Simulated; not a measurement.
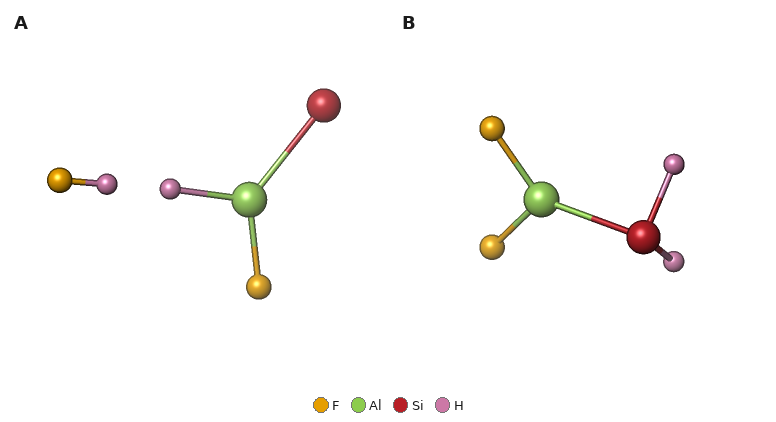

2 stationary structures of one formula. State: charge −1, singlet. Geometries: PBE-D4/def2-SVPD. Electronic energies: PBE-D4/def2-SVPD, without zero-point energy. No frequency run is at hand to confirm each as a minimum.

Rank them by energy, lowest first.

Answer. B is lowest; A lies 358.9 kJ/mol above it (Cs).

Cost: of two timed runs behind this (inputs of 6 atoms), the shorter needed 37 s of wall time and the longer 47 s, on 2 threads of Arm Neoverse V1. The hosts were shared with other jobs. The program was a development build.
